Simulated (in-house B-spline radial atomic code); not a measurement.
**Ir in a hard spherical wall**

What does confinement do to Ir? The free system is solved first, then the same system inside hard walls. More than one configuration is followed.

Method: scalar-relativistic (spin-free one-electron X2C) Hartree-Fock, spin-polarised, average of configuration, Fermi nucleus, basis-set limit. Code: in-house B-spline radial atomic code version 1.

## Step 1: The system

* element: iridium (Z = 77)
* charge: 0
* electrons: 77
* configuration: [Xe] 4f14 5d7 6s2
* Hamiltonian: scalar-relativistic (X2C)
* nucleus: Fermi, rms radius 5.403 fm

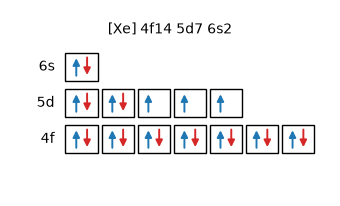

Outer shells as boxes.

Where spins are not typed, each open shell is filled with up spins first.

Input settings:

```ini
Z = 77
electrons = 77.0
configuration = [Xe] 4f14 5d7 6s2
hamiltonian = x2c
method = hf
spin_polarised = True
nucleus = fermi
rms_radius = 5.4032
mass_number = 193
atomic_mass = 192.962923753
speed_of_light = 137.035999084
```

The reference is known from an earlier run: -17824.124518 hartree in all. Up to eight levels, counted from the top:

```
orbital  occupation  energy (eV)  <r> (bohr)
  4f up           7      -82.863      0.5323
4f down           7      -82.398      0.5290
  5p up           3      -70.394       1.150
5p down           3      -64.670       1.137
  5d up           5      -14.085       1.654
5d down           2      -10.926       1.724
  6s up           1       -8.919       2.960
6s down           1       -7.333       3.245
```

## Step 2: Wall at 9.97 bohr, configuration [Xe] 4f14 5d7 6s2

Settings: those of step 1 with these lines changed.

```diff
@@ -11 +11,2 @@
 speed_of_light = 137.035999084
+wall_radius = 9.97
```

From the run's result record (rounded, not every field):

```text
{
  "status": "converged",
  "scf [iteration, energy, orbital gradient]": [
    [1, -17822.5339344, 0.643],
    [2, -17822.63256, 0.193],
    [3, -17824.1072502, 0.0334],
    [4, -17824.1232773, 0.00563],
    [5, -17824.1240542, 0.00152],
    [6, -17824.1241388, 0.000878],
    [7, -17824.1241686, 0.000403],
    [8, -17824.1241775, 0.000143],
    [9, -17824.124179, 3.67e-05],
    [10, -17824.124179, 7.01e-06],
    [11, -17824.1241791, 1.49e-06],
    [12, -17824.1241791, 1.24e-07]
  ],
  "energy [hartree]": {"total": -17824.1241791, "kinetic": 20320.9209347, "nuclear": -44768.3617264, "coulomb": 6970.47285591, "exact_exchange": -347.156243268},
  "orbitals [hartree, bohr; first row names the columns]": [
    ["name", "occ", "eps", "<r>"],
    ["1s up", 1.0, -2812.2107, 0.016607],
    ["1s down", 1.0, -2812.2113, 0.016607],
    ["2s up", 1.0, -497.33868, 0.072721],
    ["2s down", 1.0, -497.3249, 0.07272],
    ["2p up", 3.0, -433.59402, 0.065651],
    ["2p down", 3.0, -433.58007, 0.06565],
    ["3s up", 1.0, -118.7547, 0.18951],
    ["3s down", 1.0, -118.75132, 0.18951],
    ["3p up", 3.0, -99.71365, 0.19022],
    ["3p down", 3.0, -99.709936, 0.19021],
    ["3d up", 5.0, -77.89348, 0.17328],
    ["3d down", 5.0, -77.881932, 0.1733],
    ["4s up", 1.0, -26.635413, 0.42335],
    ["4s down", 1.0, -26.619122, 0.42342],
    ["4p up", 3.0, -20.253101, 0.44893],
    ["4p down", 3.0, -20.236903, 0.44898],
    ["4d up", 5.0, -12.109393, 0.47791],
    ["4d down", 5.0, -12.083878, 0.47823],
    ["5s up", 1.0, -4.3180948, 0.9973],
    ["5s down", 1.0, -4.1750594, 0.98779],
    ["5p up", 3.0, -2.585836, 1.1501],
    ["5p down", 3.0, -2.3755245, 1.137],
    ["4f up", 7.0, -3.0441104, 0.53233],
    ["4f down", 7.0, -3.0270208, 0.52897],
    ["5d up", 5.0, -0.51653155, 1.6542],
    ["5d down", 2.0, -0.40052312, 1.7238],
    ["6s up", 1.0, -0.32700208, 2.9552],
    ["6s down", 1.0, -0.26913606, 3.2236]
  ],
  "sum_r [bohr^k]": {"-1": 602.7838, "1": 46.31985, "2": 66.38311},
  "energy_minus_base [hartree]": 0.000339233542
}
```

It took 0.36 s on 1 thread, shared host.

energy_minus_base is the energy less that of the reference run.

## Step 3: Wall at 3.43 bohr, configuration [Xe] 4f14 5d7 6s2

Settings: those of step 2 with these lines changed.

```diff
@@ -11,2 +11,2 @@
 speed_of_light = 137.035999084
-wall_radius = 9.97
+wall_radius = 3.43
```

Main fields:

```text
{
  "status": "converged",
  "scf [iteration, energy, orbital gradient]": [
    [1, -17821.0622498, 0.644],
    [2, -17821.7889645, 0.209],
    [3, -17822.9594893, 0.0291],
    [4, -17822.9674099, 0.00797],
    [5, -17822.9683254, 0.00186],
    [6, -17822.968406, 0.000298],
    [7, -17822.9684086, 6.11e-05],
    [8, -17822.9684088, 2.03e-05],
    [9, -17822.9684088, 3.98e-06],
    [10, -17822.9684088, 7.01e-07]
  ],
  "energy [hartree]": {"total": -17822.9684088, "kinetic": 20326.4346413, "nuclear": -44804.9877788, "coulomb": 7003.32065783, "exact_exchange": -347.735929089},
  "orbitals [hartree, bohr; first row names the columns]": [
    ["name", "occ", "eps", "<r>"],
    ["1s up", 1.0, -2811.7473, 0.016607],
    ["1s down", 1.0, -2811.7481, 0.016607],
    ["2s up", 1.0, -496.88289, 0.072721],
    ["2s down", 1.0, -496.86904, 0.07272],
    ["2p up", 3.0, -433.13602, 0.065652],
    ["2p down", 3.0, -433.12187, 0.06565],
    ["3s up", 1.0, -118.30775, 0.18951],
    ["3s down", 1.0, -118.30463, 0.18951],
    ["3p up", 3.0, -99.264253, 0.19022],
    ["3p down", 3.0, -99.260666, 0.19021],
    ["3d up", 5.0, -77.44317, 0.17328],
    ["3d down", 5.0, -77.431584, 0.1733],
    ["4s up", 1.0, -26.195639, 0.42332],
    ["4s down", 1.0, -26.179546, 0.42339],
    ["4p up", 3.0, -19.809897, 0.44901],
    ["4p down", 3.0, -19.793649, 0.44907],
    ["4d up", 5.0, -11.667267, 0.47804],
    ["4d down", 5.0, -11.6415, 0.47838],
    ["5s up", 1.0, -3.923902, 1.001],
    ["5s down", 1.0, -3.7763678, 0.99071],
    ["5p up", 3.0, -2.206595, 1.163],
    ["5p down", 3.0, -1.9881937, 1.1504],
    ["4f up", 7.0, -2.6034011, 0.53378],
    ["4f down", 7.0, -2.5860655, 0.53015],
    ["5d up", 5.0, -0.16216311, 1.5452],
    ["5d down", 2.0, -0.044943976, 1.559],
    ["6s up", 1.0, 0.17772682, 2.0546],
    ["6s down", 1.0, 0.26178351, 2.0773]
  ],
  "sum_r [bohr^k]": {"-1": 603.2627, "1": 43.50432, "2": 49.46838},
  "energy_minus_base [hartree]": 1.15610952
}
```

It took 0.28 s on 1 thread, shared host.

## Step 4: Wall at 1.61 bohr, configuration [Xe] 4f14 5d7 6s2

Settings: those of step 3 with these lines changed.

```diff
@@ -11,2 +11,2 @@
 speed_of_light = 137.035999084
-wall_radius = 3.43
+wall_radius = 1.61
```

Main fields:

```text
{
  "status": "converged",
  "scf [iteration, energy, orbital gradient]": [
    [1, -17773.7515765, 0.671],
    [2, -17775.6188812, 0.399],
    [3, -17778.5659216, 0.0114],
    [4, -17778.5677297, 0.00705],
    [5, -17778.5682051, 0.000843],
    [6, -17778.5682125, 0.000133],
    [7, -17778.5682128, 0.000108],
    [8, -17778.5682129, 9.76e-06],
    [9, -17778.5682129, 1.15e-06],
    [10, -17778.5682129, 1.39e-07]
  ],
  "energy [hartree]": {"total": -17778.5682129, "kinetic": 20485.7087548, "nuclear": -45207.2400225, "coulomb": 7297.78437384, "exact_exchange": -354.821319132},
  "orbitals [hartree, bohr; first row names the columns]": [
    ["name", "occ", "eps", "<r>"],
    ["1s up", 1.0, -2806.6996, 0.016607],
    ["1s down", 1.0, -2806.6988, 0.016607],
    ["2s up", 1.0, -492.12457, 0.072736],
    ["2s down", 1.0, -492.07794, 0.072734],
    ["2p up", 3.0, -428.33608, 0.065673],
    ["2p down", 3.0, -428.2875, 0.06567],
    ["3s up", 1.0, -113.93191, 0.18965],
    ["3s down", 1.0, -113.91551, 0.18962],
    ["3p up", 3.0, -94.864704, 0.19044],
    ["3p down", 3.0, -94.845666, 0.19041],
    ["3d up", 5.0, -72.997794, 0.1735],
    ["3d down", 5.0, -72.954814, 0.17356],
    ["4s up", 1.0, -22.237611, 0.42463],
    ["4s down", 1.0, -22.176113, 0.42489],
    ["4p up", 3.0, -15.859588, 0.45237],
    ["4p down", 3.0, -15.797679, 0.45261],
    ["4d up", 5.0, -7.7684516, 0.48555],
    ["4d down", 5.0, -7.680432, 0.48704],
    ["5s up", 1.0, -0.840134, 0.90887],
    ["5s down", 1.0, -0.54671694, 0.90511],
    ["5p up", 3.0, 1.196506, 0.95347],
    ["5p down", 3.0, 1.5672881, 0.95151],
    ["4f up", 7.0, 1.2536142, 0.55373],
    ["4f down", 7.0, 1.3132866, 0.54837],
    ["5d up", 5.0, 4.2293009, 0.98653],
    ["5d down", 2.0, 4.4242519, 0.98521],
    ["6s up", 1.0, 10.138479, 0.9839],
    ["6s down", 1.0, 10.23162, 0.98747]
  ],
  "sum_r [bohr^k]": {"-1": 608.5235, "1": 36.37529, "2": 27.78094},
  "energy_minus_base [hartree]": 45.5563054
}
```

Wall time 0.26 s (1 thread, shared host).

## Step 5: Wall at 9.97 bohr, configuration [Kr] 4d10 4f14 5s2 5p5 5d7 6s2 6f1

Input settings:

```ini
Z = 77
electrons = 77.0
configuration = [Kr] 4d10 4f14 5s2 5p5 5d7 6s2 6f1
hamiltonian = x2c
method = hf
spin_polarised = True
nucleus = fermi
rms_radius = 5.4032
mass_number = 193
atomic_mass = 192.962923753
speed_of_light = 137.035999084
wall_radius = 9.97
```

Main fields:

```text
{
  "status": "converged",
  "scf [iteration, energy, orbital gradient]": [
    [1, -17820.5808219, 0.642],
    [2, -17820.9957336, 0.15],
    [3, -17821.5720991, 0.0192],
    [4, -17821.5749186, 0.00526],
    [5, -17821.5753578, 0.00137],
    [6, -17821.5753963, 0.000357],
    [7, -17821.5754015, 0.000126],
    [8, -17821.5754022, 8.21e-05],
    [9, -17821.5754024, 1.7e-05],
    [10, -17821.5754024, 2.31e-06],
    [11, -17821.5754024, 4.75e-07]
  ],
  "energy [hartree]": {"total": -17821.5754024, "kinetic": 20318.8026865, "nuclear": -44739.0395265, "coulomb": 6944.85201654, "exact_exchange": -346.190578988},
  "orbitals [hartree, bohr; first row names the columns]": [
    ["name", "occ", "eps", "<r>"],
    ["1s up", 1.0, -2812.5938, 0.016607],
    ["1s down", 1.0, -2812.5846, 0.016607],
    ["2s up", 1.0, -497.70038, 0.07272],
    ["2s down", 1.0, -497.67872, 0.072719],
    ["2p up", 3.0, -433.95867, 0.06565],
    ["2p down", 3.0, -433.93191, 0.06565],
    ["3s up", 1.0, -119.10694, 0.18951],
    ["3s down", 1.0, -119.0944, 0.1895],
    ["3p up", 3.0, -100.06623, 0.19022],
    ["3p down", 3.0, -100.04944, 0.19022],
    ["3d up", 5.0, -78.246486, 0.17327],
    ["3d down", 5.0, -78.227479, 0.17329],
    ["4s up", 1.0, -26.992718, 0.4233],
    ["4s down", 1.0, -26.951002, 0.42347],
    ["4p up", 3.0, -20.609797, 0.44889],
    ["4p down", 3.0, -20.56443, 0.44941],
    ["4d up", 5.0, -12.466678, 0.47783],
    ["4d down", 5.0, -12.421321, 0.47773],
    ["4f up", 7.0, -3.3966333, 0.53174],
    ["4f down", 7.0, -3.3625074, 0.52652],
    ["5s up", 1.0, -4.6752405, 0.9903],
    ["5s down", 1.0, -4.3177776, 0.9805],
    ["5p up", 3.0, -2.9231171, 1.1338],
    ["5p down", 2.0, -2.5989278, 1.1271],
    ["5d up", 5.0, -0.78190332, 1.5442],
    ["5d down", 2.0, -0.57610237, 1.6382],
    ["6s up", 1.0, -0.45784537, 2.6869],
    ["6s down", 1.0, -0.38606429, 2.8661],
    ["6f up", 1.0, 0.31965914, 5.5007]
  ],
  "sum_r [bohr^k]": {"-1": 602.4043, "1": 49.23057, "2": 92.37214},
  "energy_minus_base [hartree]": 2.54911584
}
```

Run time: 0.39 s. Hardware: 1 thread, shared host.

## Step 6: Wall at 3.43 bohr, configuration [Kr] 4d10 4f14 5s2 5p5 5d7 6s2 6f1

Settings: those of step 5 with these lines changed.

```diff
@@ -11,2 +11,2 @@
 speed_of_light = 137.035999084
-wall_radius = 9.97
+wall_radius = 3.43
```

Main fields:

```text
{
  "status": "converged",
  "scf [iteration, energy, orbital gradient]": [
    [1, -17816.4646466, 0.643],
    [2, -17817.0465823, 0.191],
    [3, -17817.9681893, 0.0271],
    [4, -17817.9749373, 0.00691],
    [5, -17817.9756387, 0.00175],
    [6, -17817.9756956, 0.000218],
    [7, -17817.9756971, 0.000102],
    [8, -17817.9756973, 3.65e-05],
    [9, -17817.9756973, 2.71e-06],
    [10, -17817.9756973, 5.07e-07]
  ],
  "energy [hartree]": {"total": -17817.9756973, "kinetic": 20326.8283631, "nuclear": -44789.8146881, "coulomb": 6991.76750086, "exact_exchange": -346.756873156},
  "orbitals [hartree, bohr; first row names the columns]": [
    ["name", "occ", "eps", "<r>"],
    ["1s up", 1.0, -2811.9428, 0.016607],
    ["1s down", 1.0, -2811.9343, 0.016607],
    ["2s up", 1.0, -497.04939, 0.07272],
    ["2s down", 1.0, -497.02834, 0.072718],
    ["2p up", 3.0, -433.3065, 0.06565],
    ["2p down", 3.0, -433.28048, 0.06565],
    ["3s up", 1.0, -118.4584, 0.18951],
    ["3s down", 1.0, -118.4404, 0.1895],
    ["3p up", 3.0, -99.41655, 0.19022],
    ["3p down", 3.0, -99.393477, 0.19022],
    ["3d up", 5.0, -77.597121, 0.17328],
    ["3d down", 5.0, -77.571237, 0.17329],
    ["4s up", 1.0, -26.358893, 0.42334],
    ["4s down", 1.0, -26.312755, 0.42354],
    ["4p up", 3.0, -19.974578, 0.44905],
    ["4p down", 3.0, -19.925071, 0.4496],
    ["4d up", 5.0, -11.834074, 0.47811],
    ["4d down", 5.0, -11.78385, 0.47808],
    ["4f up", 7.0, -2.7723399, 0.53361],
    ["4f down", 7.0, -2.7267612, 0.52833],
    ["5s up", 1.0, -4.1035631, 0.99657],
    ["5s down", 1.0, -3.7335148, 0.985],
    ["5p up", 3.0, -2.3746695, 1.1501],
    ["5p down", 2.0, -2.0296012, 1.1442],
    ["5d up", 5.0, -0.28406794, 1.5048],
    ["5d down", 2.0, -0.058551779, 1.5573],
    ["6s up", 1.0, 0.13201481, 2.0433],
    ["6s down", 1.0, 0.23307077, 2.0718],
    ["6f up", 1.0, 3.0679448, 1.9383]
  ],
  "sum_r [bohr^k]": {"-1": 603.0663, "1": 43.99564, "2": 51.45002},
  "energy_minus_base [hartree]": 6.14882097
}
```

Wall time 0.33 s (1 thread, shared host).

## Step 7: Wall at 1.61 bohr, configuration [Kr] 4d10 4f14 5s2 5p5 5d7 6s2 6f1

Settings: those of step 6 with these lines changed.

```diff
@@ -11,2 +11,2 @@
 speed_of_light = 137.035999084
-wall_radius = 3.43
+wall_radius = 1.61
```

Main fields:

```text
{
  "status": "converged",
  "scf [iteration, energy, orbital gradient]": [
    [1, -17756.8364996, 0.669],
    [2, -17757.9122783, 0.452],
    [3, -17761.7071914, 0.0294],
    [4, -17761.7146941, 0.00595],
    [5, -17761.7151124, 0.000825],
    [6, -17761.7151184, 8.21e-05],
    [7, -17761.7151185, 5.46e-05],
    [8, -17761.7151185, 1.96e-05],
    [9, -17761.7151185, 3.2e-07]
  ],
  "energy [hartree]": {"total": -17761.7151185, "kinetic": 20499.0247605, "nuclear": -45209.5907854, "coulomb": 7302.12436351, "exact_exchange": -353.273457217},
  "orbitals [hartree, bohr; first row names the columns]": [
    ["name", "occ", "eps", "<r>"],
    ["1s up", 1.0, -2806.6606, 0.016607],
    ["1s down", 1.0, -2806.6467, 0.016607],
    ["2s up", 1.0, -492.02297, 0.072734],
    ["2s down", 1.0, -491.96708, 0.07273],
    ["2p up", 3.0, -428.24225, 0.06567],
    ["2p down", 3.0, -428.17809, 0.065667],
    ["3s up", 1.0, -113.81493, 0.18967],
    ["3s down", 1.0, -113.75149, 0.18963],
    ["3p up", 3.0, -94.753148, 0.19047],
    ["3p down", 3.0, -94.677947, 0.19044],
    ["3d up", 5.0, -72.88873, 0.17354],
    ["3d down", 5.0, -72.795773, 0.17356],
    ["4s up", 1.0, -22.174137, 0.42499],
    ["4s down", 1.0, -22.065128, 0.42539],
    ["4p up", 3.0, -15.803481, 0.45297],
    ["4p down", 3.0, -15.689087, 0.45394],
    ["4d up", 5.0, -7.7216239, 0.48673],
    ["4d down", 5.0, -7.5927913, 0.48742],
    ["4f up", 7.0, 1.2827886, 0.55659],
    ["4f down", 7.0, 1.3968132, 0.55004],
    ["5s up", 1.0, -0.87133182, 0.90908],
    ["5s down", 1.0, -0.32477228, 0.90535],
    ["5p up", 3.0, 1.1656397, 0.95343],
    ["5p down", 2.0, 1.6680623, 0.95167],
    ["5d up", 5.0, 4.2014353, 0.98605],
    ["5d down", 2.0, 4.5394121, 0.98691],
    ["6s up", 1.0, 10.108536, 0.98447],
    ["6s down", 1.0, 10.284418, 0.9878],
    ["6f up", 1.0, 18.392304, 0.89531]
  ],
  "sum_r [bohr^k]": {"-1": 608.5541, "1": 36.36823, "2": 27.83165},
  "energy_minus_base [hartree]": 62.4093998
}
```

It took 0.28 s on 1 thread, shared host.

## Step 8: Wall at 9.97 bohr, configuration [Kr] 4d9 4f14 5s2 5p6 5d7 6s2 6f1

Input settings:

```ini
Z = 77
electrons = 77.0
configuration = [Kr] 4d9 4f14 5s2 5p6 5d7 6s2 6f1
hamiltonian = x2c
method = hf
spin_polarised = True
nucleus = fermi
rms_radius = 5.4032
mass_number = 193
atomic_mass = 192.962923753
speed_of_light = 137.035999084
wall_radius = 9.97
```

Main fields:

```text
{
  "status": "converged",
  "scf [iteration, energy, orbital gradient]": [
    [1, -17811.6080432, 0.638],
    [2, -17812.0646631, 0.0552],
    [3, -17812.1897314, 0.0146],
    [4, -17812.1917343, 0.00562],
    [5, -17812.1921114, 0.00123],
    [6, -17812.1921486, 0.000322],
    [7, -17812.1921527, 0.000125],
    [8, -17812.1921534, 2.48e-05],
    [9, -17812.1921534, 1.05e-05],
    [10, -17812.1921534, 1.57e-06],
    [11, -17812.1921534, 3.05e-07]
  ],
  "energy [hartree]": {"total": -17812.1921534, "kinetic": 20310.2576579, "nuclear": -44694.9802703, "coulomb": 6916.7422429, "exact_exchange": -344.211783928},
  "orbitals [hartree, bohr; first row names the columns]": [
    ["name", "occ", "eps", "<r>"],
    ["1s up", 1.0, -2813.186, 0.016607],
    ["1s down", 1.0, -2813.1848, 0.016607],
    ["2s up", 1.0, -498.3322, 0.072717],
    ["2s down", 1.0, -498.25701, 0.072714],
    ["2p up", 3.0, -434.5914, 0.065648],
    ["2p down", 3.0, -434.51342, 0.065642],
    ["3s up", 1.0, -119.62775, 0.18948],
    ["3s down", 1.0, -119.59457, 0.18944],
    ["3p up", 3.0, -100.5898, 0.19018],
    ["3p down", 3.0, -100.551, 0.19011],
    ["3d up", 5.0, -78.794302, 0.17321],
    ["3d down", 5.0, -78.711121, 0.17343],
    ["4s up", 1.0, -27.442937, 0.42221],
    ["4s down", 1.0, -27.218874, 0.42235],
    ["4p up", 3.0, -21.039936, 0.44718],
    ["4p down", 3.0, -20.777319, 0.44761],
    ["4d up", 5.0, -12.876219, 0.47448],
    ["4d down", 4.0, -12.724622, 0.47484],
    ["4f up", 7.0, -3.7693681, 0.51957],
    ["4f down", 7.0, -3.6091335, 0.51918],
    ["5s up", 1.0, -4.7591217, 0.97892],
    ["5s down", 1.0, -4.5742255, 0.97234],
    ["5p up", 3.0, -2.9705622, 1.1194],
    ["5p down", 3.0, -2.7230388, 1.1117],
    ["5d up", 5.0, -0.78619192, 1.5248],
    ["5d down", 2.0, -0.65083398, 1.568],
    ["6s up", 1.0, -0.45634195, 2.6839],
    ["6s down", 1.0, -0.39094863, 2.8354],
    ["6f up", 1.0, 0.32130304, 5.5183]
  ],
  "sum_r [bohr^k]": {"-1": 601.8339, "1": 49.33932, "2": 92.09321},
  "energy_minus_base [hartree]": 11.9323649
}
```

Wall time 0.41 s (1 thread, shared host).

(Part 1 of 2 ends here.)
